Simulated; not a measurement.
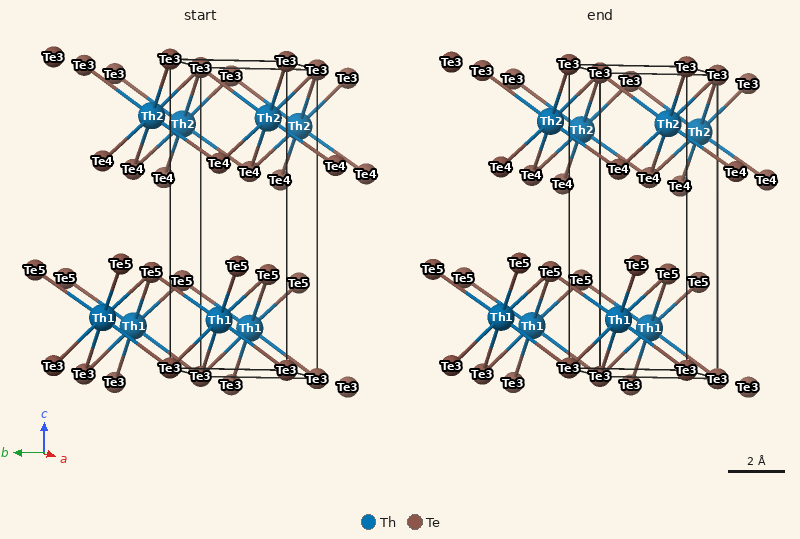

The structure of crystalline Th2Te3 (built on the La2O3 type) (coarse preliminary run) before (left) and after (right) a relaxation, at one scale.

The picture is a ball-and-stick view of the cell of the calculation, repeated 2 × 2 × 1 with one cell outlined, seen from a free direction.

Case: volume 36.817 Å^3/atom.

Level of theory: DFT PBEsol, scalar-relativistic, plane waves, PAW. Settings: plane-wave cutoff 420 eV; k-point mesh 4 × 4 × 4; occupations gaussian; smearing width 0.05 eV; no spin polarisation; cell relaxed at fixed volume; force threshold 0.01 eV/Å; at most 40 steps.

Summarise the run.

After 4 accepted moves (6 points after the start) the energy has fallen by 4.2 meV per atom. The largest force component goes from 0.23 to 0.00037 eV/Å. The pressure goes from 0.81 to −0.72 GPa. The line search rejected the trial step at point 1 of the run. The SCF was repeated once at an unchanged geometry on a basis and grid sized afresh for the cell, which shifted the energy by less than 0.05 meV per atom at most. The largest moves relative to the cell, 0.089 Å, are those of Te4 and Te5. Te5 goes along +c. Largest moves by element: Te 0.089 Å, Th 0.045 Å. The drawn cell changes at constant volume: a = b 4.361 → 4.399 Å (+0.9 %), c 11.177 → 10.985 Å (−1.7 %). Some distances before and after: Th1–Te5 3.076 → 3.102 Å, Th1–Te3 3.136 → 3.161 Å. The space group stays P-3m1 (No. 164).

Run time: the PBEsol fixed-volume relaxation behind this (5 atoms in its input) needed 64 s on 4 threads (processor not recorded). The program was a development build.
